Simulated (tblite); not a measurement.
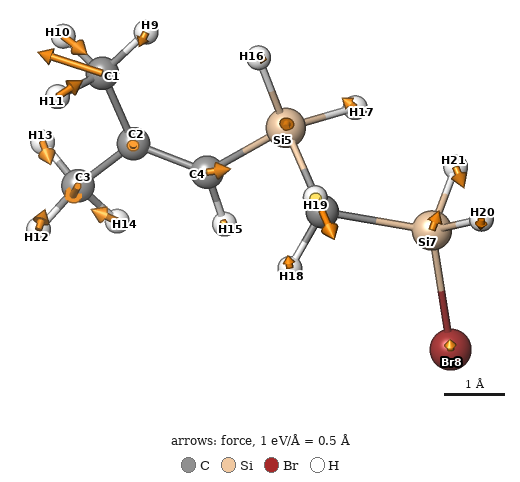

Starting geometry of C5H13BrSi2 with the computed forces as orange arrows. The picture is a ball-and-stick view, seen from a free direction.

Computed with GFN2-xTB geometry optimisation, gas phase (tblite). 

### Is this structure relaxed? If not, where do the atoms go?

It isn't relaxed: the largest force vector, on a C atom, is 2.32 eV/Å. The final displacements have little in common with the starting forces (cosine between the two patterns 0.12). The energy falls by 16.9 kcal/mol in 287 geometry steps. The largest move after the best rigid fit is that of the Br atom, 1.80 Å. Largest moves by element: Br 1.80 Å, H 1.67 Å, Si 0.90 Å, C 0.64 Å. Near-neighbour distances that change, for instance: C–H 1.142 → 1.090 Å, C–Si 1.873 → 1.913 Å, H–Si 1.488 → 1.456 Å, C–H 1.112 → 1.090 Å. Bond angles that change, for instance: Br–Si–H 112.9° → 103.6°, C–Si–H 105.6° → 114.0°, Si–C–Si 108.8° → 116.4°. Among other motions, groups turn about C–Si by about 65°, C–Si by about 55°, C–Si by about 40°.

Run time: the GFN2-xTB geometry optimisation behind this (21 atoms in its input) needed 5.4 s on one thread of Arm Neoverse N1, with a peak memory of 0.18 GiB. The host was shared, so the time is rough.
